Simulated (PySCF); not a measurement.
**Excited-state calculation of C$_{5}$H$_{8}$AlF**

C$_{5}$H$_{8}$AlF, computed with TDDFT PBE0/def2-SVPD, vertical, gas phase, core orbitals frozen in the response (PySCF 2.14.0).

The geometry comes from this level: GFN2-xTB. It belongs to a series of runs on one base structure; here: H on C replaced by cPr.

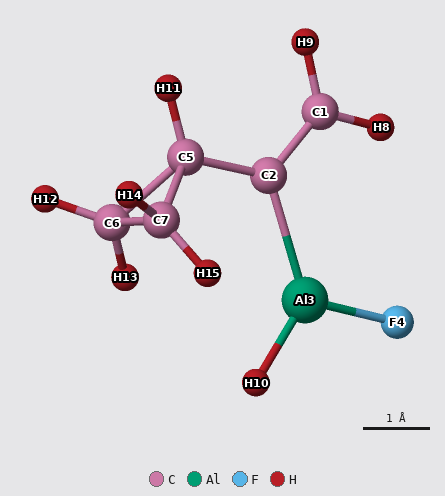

**Figure 1.** The structure (ball-and-stick view, seen at a tilt; atoms are numbered from 1 in the order of the input). Sticks mark near contacts.

**Input file**
```
{"job": {"kind": "uv", "xc": "PBE0", "basis": "def2-SVPD", "nstates": 8, "ntriplets": 3}, "charge": 0, "multiplicity": 1}
C      1.046838     1.958910    -0.143751
C      0.550851     0.720555    -0.075633
Al     1.801680    -0.814063    -0.230294
F      3.413966    -0.537053    -0.440146
C     -0.888372     0.447587     0.111372
C     -1.434976    -0.779468    -0.564707
C     -1.245717    -0.773848     0.912622
H      2.107724     2.121662    -0.282079
H      0.436056     2.849276    -0.067278
H      1.443478    -2.301804    -0.175574
H     -1.536102     1.314569     0.190393
H     -2.435879    -0.751244    -0.966442
H     -0.733557    -1.357598    -1.156817
H     -2.113323    -0.741334     1.553370
H     -0.417083    -1.348159     1.313054
```

The first line tells a small driver script what to run in PySCF; the rest is the geometry in Å.

Run as:
```bash
OMP_NUM_THREADS=1 python <driver script> task.json out
```

**What the program printed**
```
coarse grid: 13104 points
cycle   1  E = -536.7461929726  dE =  7.054e-01  |g| = 6.399e-01  |ddm| = 6.479e+00
cycle   2  E = -536.6467353524  dE =  9.946e-02  |g| = 1.015e+00  |ddm| = 2.266e+00
cycle   3  E = -536.8322200263  dE = -1.855e-01  |g| = 9.093e-02  |ddm| = 1.127e+00
cycle   4  E = -536.8338810653  dE = -1.661e-03  |g| = 3.372e-02  |ddm| = 1.863e-01
cycle   5  E = -536.8341613359  dE = -2.803e-04  |g| = 7.801e-03  |ddm| = 7.051e-02
cycle   6  E = -536.8341740591  dE = -1.272e-05  |g| = 3.790e-03  |ddm| = 2.410e-02
cycle   7  E = -536.8341777271  dE = -3.668e-06  |g| = 5.449e-04  |ddm| = 6.474e-03
final grid: 122512 points
cycle   8  E = -536.9100125288  dE = -3.564e-05  |g| = 7.106e-03  |ddm| = 1.521e-01
cycle   9  E = -536.9100072168  dE =  5.312e-06  |g| = 8.442e-03  |ddm| = 2.638e-02
cycle  10  E = -536.9100264418  dE = -1.923e-05  |g| = 8.808e-04  |ddm| = 1.381e-02
cycle  11  E = -536.9100265960  dE = -1.542e-07  |g| = 2.206e-04  |ddm| = 1.620e-03
cycle  12  E = -536.9100266060  dE = -1.000e-08  |g| = 8.768e-05  |ddm| = 5.638e-04
cycle  13  E = -536.9100266079  dE = -1.968e-09  |g| = 1.956e-05  |ddm| = 1.825e-04
cycle  14  E = -536.9100266080  dE = -8.856e-11  |g| = 5.674e-06  |ddm| = 4.921e-05
```

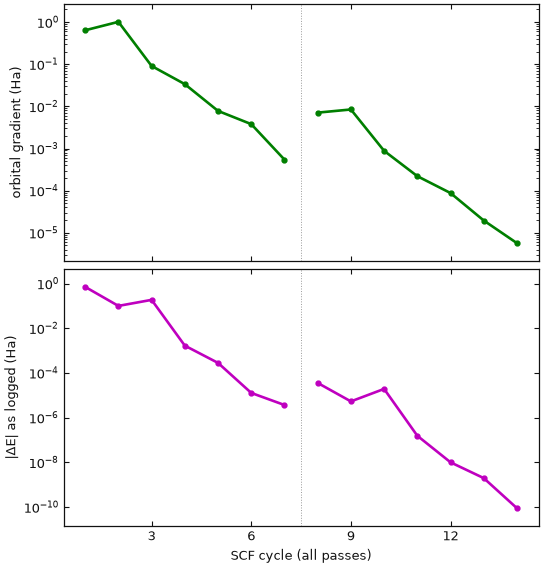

**Figure 2.** Convergence of the self-consistent field: orbital gradient and size of the energy change against the SCF cycle. The dotted line marks the change from a coarse to the final integration grid. The first 7 cycles use a coarse grid, the final grid takes over at cycle 8, and the field converges after 14 cycles in all.

```
converged SCF energy = -536.9100266080

Static polarisability (au): isotropic 82.028, principal 64.622 83.490 97.970

Singlet excitations
state   eV       nm        f      main configurations
  1   5.1185    242.2   0.08491   H->L 0.96
  2   5.2410    236.6   0.00005   H-1->L 0.99
  3   6.1112    202.9   0.02247   H->L+1 0.97
  4   6.3360    195.7   0.00110   H-2->L 0.98
  5   6.8831    180.1   0.10698   H-1->L+1 0.71, H->L+2 0.22
  6   7.0049    177.0   0.00610   H-1->L+2 0.93
  7   7.0349    176.2   0.10393   H->L+2 0.40, H-3->L 0.35, H-1->L+1 0.21
  8   7.1056    174.5   0.01303   H->L+3 0.79, H->L+5 0.16

Triplet excitations (Tamm-Dancoff, eV): 3.7210 4.7533 5.7232
```

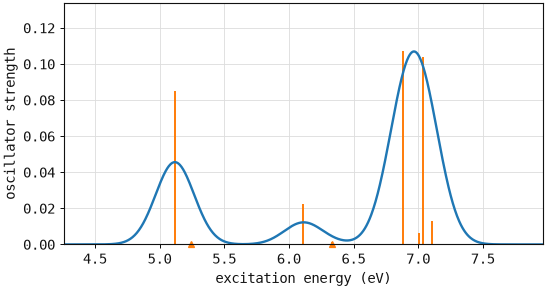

**Figure 3.** Computed excitations as sticks (degenerate states added up, dark ones marked on the axis), with a Gaussian envelope of 0.35 eV full width at half maximum, scaled to the tallest. Of the 8 states the lowest lies at 5.12 eV (f = 0.085); the strongest line is at 6.88 eV, or 180 nm (f = 0.107).

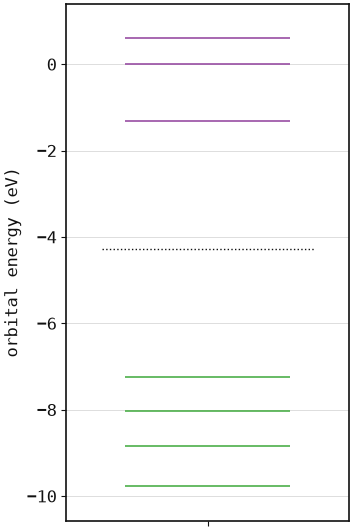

**Figure 4.** Orbital energies near the frontier; the dotted line parts filled from empty levels, and levels within 0.02 eV of each other stand side by side. Highest filled −7.25 eV, lowest empty −1.33 eV, 5.92 eV apart.

**Summary**

```tsv
quantity	value
outcome	converged
total energy	−536.910027 hartree
HOMO	−7.25 eV
LUMO	−1.33 eV
dipole moment	2.51 D
mean polarisability	82.03 a.u.
lowest singlet excitation	5.12 eV
hardware	1 CPU thread, shared host
wall time	60 s
peak memory	0.86 GiB
```

Hardware used: one thread of Arm Neoverse N1. The machine was shared with other jobs.
